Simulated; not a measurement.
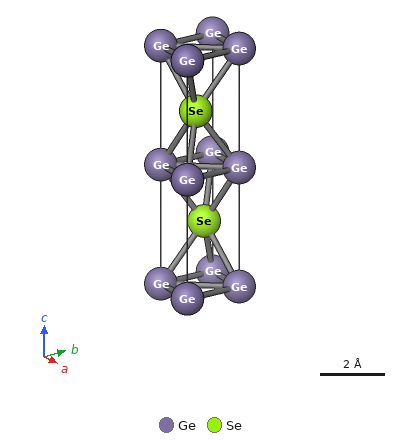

**Figure 1.** The structure as given in the input (ball-and-stick view of the cell of the calculation, seen slightly off an axis). An atom can appear more than once, as a periodic image.

# GeSe: single-point calculation

- system: GeSe (P6₃/mmc, 4 atoms in the cell)
- method: DFT, PBE, all-electron LAPW, scalar-relativistic, no spin polarisation

It belongs to a series of runs on one base structure; here: NiAs relaxed under pressure, LAPW.

Input file
```yaml
crystal:
  lattice:
    - [2.5132500539, 0.0, 0.0]
    - [-1.2566250269, 2.1765383927, 0.0]
    - [0.0, 0.0, 7.6794787012]
  atoms:
    - { symbol: Ge, position: [0.0, 0.0, 0.0] }
    - { symbol: Ge, position: [0.0, 0.0, 0.5] }
    - { symbol: Se, position: [0.3333333333, 0.6666666667, 0.25] }
    - { symbol: Se, position: [0.6666666667, 0.3333333333, 0.75] }
kpoints:
  mp_grid: { grid: [13, 13, 8] }
scf:
  occupations: { method: fermi_dirac, width: 0.05 }
hamiltonian:
  xc: pbe
  pseudopotentials: { kind: all_electron, lapw: { basis_error: 0.0005 } }
output:
  forces: true
  stress: true
  eigenvalues: true
  populations: true
```

Hardware: 1 thread of Arm Neoverse V2, 112 GiB of memory available, shared host.

Launch command:
```bash
dft run input.yaml --threads 1 --pin off --max-ram 3584MiB --backend cpu --events-out ev --progress --plain --runs-dir out
```

What the program printed
```
Ge: projections on atomic orbitals take those of the free atom 1s2 2s2 2p6 3s2 3p6 3d10 4s2 4p2, of charge +0.00 (hamiltonian.pseudopotentials.projection_atoms)
Se: projections on atomic orbitals take those of the free atom 1s2 2s2 2p6 3s2 3p6 3d10 4s2 4p4, of charge +0.00 (hamiltonian.pseudopotentials.projection_atoms)
LAPW: plane waves up to 9.572 Å⁻¹, error target 5.0e-4 eV per atom; small_component_spin mean_spin; Ge in spheres of 1.215 Å, 22 of its electrons in bands, Dirac shells []; Se in spheres of 1.192 Å, 24 of its electrons in bands, Dirac shells [] (how accurate: hamiltonian.pseudopotentials.lapw.basis_error, Limitations)
Engine: dft, aarch64-unknown-linux-gnu
Pseudopotentials: kind: all_electron
Pseudopotential: Ge, LAPW, valence charge 22, lapw/all_electron/scalar/gaussian/Ge, Koelling and Harmon's equation, gaussian nucleus
Pseudopotential: Se, LAPW, valence charge 24, lapw/all_electron/scalar/gaussian/Se, Koelling and Harmon's equation, gaussian nucleus
Functional definition: PBE
  parameter kappa = 0.804
  parameter beta = 0.06672455060314922
  exchange = pbe_x(kappa = kappa, mu = beta*pi^2/3)
  correlation = pbe_c(beta = beta)
Crystal: 4 atoms, lattice volume = 42.008 Å³
Basis set: ecut = 349.07216069988056 eV, 623 PW (Γ), exchange–correlation at level 2
Bands: 56, of which v1, the nominal top of the filled ones, is band 46 counted from 1 (45 counted from 0)
Symmetry: 24 space group operations
Space group: P63/mmc (ITA 194), of the structure as read, at distance tolerance 3.5e-5 Å
k-points: 105 of 1352
Non-local potential: Ge, projectors of the file, none
Non-local potential: Se, projectors of the file, none
Initial density: superposition of atomic densities (chi_scale 0.1, normalization cell, long waves kept (reshape's long-wave potential 0.01 eV rms))
Initial wavefunctions: plane waves of lowest kinetic energy (no species holds an atomic orbital)
Functional: x = pbe(κ = 0.804, μ = 0.2195149727645171), c = pbe(β = 0.06672455060314922)
iter 1 solved again at ethr=2.54e-4 eV; its pass at ethr=1.00e-1 eV (dr2=2.34e-1 eV) is discarded
SCF iter   1: F=—  HF=-246470.149458 eV  |F-HF|=—  |Δ(HF+E_count)|=         —  Δρ=1.71e-2  dr2=2.34e-1  ethr=2.54e-4  ⟨swp⟩=3.0  Hψ=38206  notcnv=0
preconditioner: auto → Kerker (q_TF=auto, 3.109 Å⁻¹)  [metal: Δε(μ)=0.014 eV  Ē_g=24.411 eV  σ=0.050 eV  W_gap=0.07  n_scr=24 (ndim 8)  ℏωp=36.2 eV  f_vac=0.000  D(μ)=1.43/eV (n_scr^D=6)]
SCF iter   2: F=—  HF=-246470.078917 eV  |F-HF|=—  |Δ(HF+E_count)|=   7.05e-2  Δρ=1.22e-2  dr2=1.38e-1  ethr=2.54e-4  ⟨swp⟩=2.0  Hψ=17631  notcnv=0
SCF iter   3: F=—  HF=-246470.051843 eV  |F-HF|=—  |Δ(HF+E_count)|=   2.71e-2  Δρ=5.97e-3  dr2=3.21e-2  ethr=1.50e-4  ⟨swp⟩=2.0  Hψ=17855  notcnv=0
SCF iter   4: F=—  HF=-246470.040977 eV  |F-HF|=—  |Δ(HF+E_count)|=   1.09e-2  Δρ=2.73e-3  dr2=7.41e-3  ethr=3.49e-5  ⟨swp⟩=2.0  Hψ=16837  notcnv=0
iter 5 solved again at ethr=9.69e-8 eV; its pass at ethr=8.06e-6 eV (dr2=8.92e-5 eV) is discarded
SCF iter   5: F=—  HF=-246470.039034 eV  |F-HF|=—  |Δ(HF+E_count)|=   1.94e-3  Δρ=4.61e-4  dr2=8.95e-5  ethr=9.69e-8  ⟨swp⟩=2.2  Hψ=29420  notcnv=0
SCF iter   6: F=—  HF=-246470.038632 eV  |F-HF|=—  |Δ(HF+E_count)|=   4.02e-4  Δρ=2.32e-4  dr2=1.32e-5  ethr=9.69e-8  ⟨swp⟩=2.0  Hψ=16816  notcnv=0
SCF iter   7: F=—  HF=-246470.038633 eV  |F-HF|=—  |Δ(HF+E_count)|=   4.23e-7  Δρ=9.06e-5  dr2=2.47e-6  ethr=1.43e-8  ⟨swp⟩=2.0  Hψ=16816  notcnv=0
SCF iter   8: F=—  HF=-246470.038633 eV  |F-HF|=—  |Δ(HF+E_count)|=   3.28e-7  Δρ=2.10e-5  dr2=2.06e-7  ethr=2.68e-9  ⟨swp⟩=2.0  Hψ=16816  notcnv=0
SCF iter   9: F=-246470.038633 eV  HF=-246470.038633 eV  |F-HF|=1.57e-9  |Δ(HF+E_count)|=   3.44e-8  Δρ=3.72e-6  dr2=4.44e-9  ethr=2.24e-10  ⟨swp⟩=2.0  Hψ=16816  notcnv=0
SCF 1 converged in 9 iterations: F = -246470.038633 eV  dr2 = 4.44e-9
SCF converged after 9 iterations
Free energy (F): -246470.038633 eV
Harris-Foulkes:  -246470.038633 eV  (|F-HF|=1.57e-9)
Internal energy: -246470.028919 eV  (E = F + TS)
E sigma→0 (E₀):  -246470.033776 eV
Entropy (-TS):   -0.009715 eV (-2.429 meV/atom)
Fermi energy:    27.295217 eV
--- Per-component energies (eV) ---
  E_band       = -3819.504534
  E_kinetic    = 252137.983850
  E_xc         = -9159.829302
  E_electrostatic = -489448.183466  (all electrons and nuclei)
  E_smearing   = -0.009715  (= −TS)
  E_closure    = 0.000000  (closes the sum)
  E_atoms      = -246467.943849  (free atoms, spherical and without spin; not in F)
  Σ components = -246470.038633   (vs F -246470.038633, Δ=0.00e0)
  Basis errors (estimates in eV, not in F): energy 1.2e-4 per atom: plane waves 1.1e-4 (5.8e-5 summed), levels above the bands 7.9e-99, relativity 2.1e-8, radial functions 7.9e-6, core shells 1.7e-11; eigenvalues (radial functions only) 1.1e-6; not estimated: angular momenta, meshes, grids; target (lapw.basis_error) 5.0e-4; muffin-tin radii Ge 1.215 Å, Se 1.192 Å
--- Forces (eV/Å), atoms counted from 1 ---
  atom   1  Ge     0.00000000    -0.00000000     0.00000000
  atom   2  Ge     0.00000000    -0.00000000     0.00000000
  atom   3  Se    -0.00000000     0.00000000     0.00000000
  atom   4  Se     0.00000000    -0.00000000     0.00000000
  max |Σ_I F_I| component: 4.63e-18 eV/Å
--- Stress (GPa, compression-positive) ---
      180.083413       0.000000       0.000000
        0.000000     180.083413       0.000000
        0.000000       0.000000     180.129884
  P = ⅓ Tr σ = 180.0989 GPa (1800.989 kbar)
--- Band table (eV; the first three rows and the last of 105) ---
  k-point 0: bands = ["-182.8023", "-182.8023", "-137.4856", "-137.4856", "-122.3044", "-122.3044", "-122.2686", "-122.2686", "-122.2686", "-122.2686", "-84.6415", "-84.6415", "-84.6181", "-84.6181", "-84.6181", "-84.6181", "-22.6007", "-22.5998", "-22.5535", "-22.5535", "-22.5534", "-22.5534", "-22.5309", "-22.5309", "-22.5307", "-22.5307", "1.2015", "1.2700", "1.3942", "1.3942", "1.3961", "1.3961", "1.5908", "1.5908", "1.5938", "1.5938", "4.3840", "5.6108", "9.1525", "15.2392", "16.0123", "27.8227", "28.7545", "32.1830", "32.1830", "32.3638", "32.3638", "37.7116", "37.7116", "39.0333", "39.0333", "39.2424", "39.6168", "39.6168", "40.2053", "40.3977"]
  k-point 1: bands = ["-182.8023", "-182.8023", "-137.4856", "-137.4856", "-122.3044", "-122.3044", "-122.2686", "-122.2686", "-122.2686", "-122.2686", "-84.6415", "-84.6415", "-84.6181", "-84.6181", "-84.6181", "-84.6181", "-22.6007", "-22.5998", "-22.5535", "-22.5535", "-22.5534", "-22.5534", "-22.5309", "-22.5309", "-22.5307", "-22.5307", "1.2043", "1.2676", "1.3943", "1.3943", "1.3961", "1.3961", "1.5909", "1.5909", "1.5937", "1.5937", "4.4147", "5.5323", "9.3147", "14.3337", "17.0020", "26.4130", "30.2178", "32.1904", "32.1904", "32.3575", "32.3575", "37.7182", "37.7182", "38.7611", "38.7611", "39.2672", "39.9870", "39.9870", "40.0291", "40.3692"]
  k-point 2: bands = ["-182.8023", "-182.8023", "-137.4856", "-137.4856", "-122.3044", "-122.3044", "-122.2686", "-122.2686", "-122.2686", "-122.2686", "-84.6415", "-84.6415", "-84.6181", "-84.6181", "-84.6181", "-84.6181", "-22.6006", "-22.5999", "-22.5535", "-22.5535", "-22.5534", "-22.5534", "-22.5309", "-22.5309", "-22.5307", "-22.5307", "1.2123", "1.2607", "1.3945", "1.3945", "1.3959", "1.3959", "1.5912", "1.5912", "1.5934", "1.5934", "4.5061", "5.3355", "9.7620", "13.2159", "18.3733", "24.6845", "32.1039", "32.2112", "32.2112", "32.3393", "32.3393", "37.7449", "37.7449", "38.4059", "38.4059", "39.3263", "39.3412", "40.0940", "40.6334", "40.6334"]
  k-point 104: bands = ["-182.8019", "-182.8019", "-137.4838", "-137.4838", "-122.3041", "-122.3041", "-122.2713", "-122.2713", "-122.2708", "-122.2708", "-84.6397", "-84.6397", "-84.6308", "-84.6308", "-84.6284", "-84.6284", "-22.5647", "-22.5647", "-22.5580", "-22.5580", "-22.5447", "-22.5447", "-22.5186", "-22.5186", "-22.4974", "-22.4974", "1.3498", "1.3498", "1.4054", "1.4054", "1.4742", "1.4742", "1.5163", "1.5163", "1.5867", "1.5867", "13.1836", "13.1836", "16.3470", "16.3470", "17.7455", "17.7455", "20.1963", "20.1963", "22.7567", "22.7567", "23.7908", "23.7908", "29.7939", "29.7939", "32.4988", "32.4988", "34.4983", "34.4983", "45.0040", "45.0040"]
--- Löwdin populations: 4 sites ---
  site symbol       q [e]
     0     Ge     32.0440
     1     Ge     32.0440
     2     Se     33.6943
     3     Se     33.6943
  spilling = 0.003965 (of n_electrons = 132.000000)
```

Summary

```json
{"quantity": "outcome", "value": "converged"}
{"quantity": "space group (tolerance 0.01 Å)", "value": "P6₃/mmc (194)"}
{"quantity": "electrons in bands (core shells apart)", "value": "92"}
{"quantity": "free energy", "value": "−246470.0386 eV"}
{"quantity": "Fermi energy", "value": "27.295 eV"}
{"quantity": "pressure", "value": "180.10 GPa"}
{"quantity": "largest force (length of the vector)", "value": "under 0.001 eV/Å"}
{"quantity": "wall time", "value": "1.9 min"}
{"quantity": "peak memory", "value": "0.99 GiB"}
```

Notes

The cell is under a pressure of 180 GPa at this level, so it is not at its equilibrium volume.
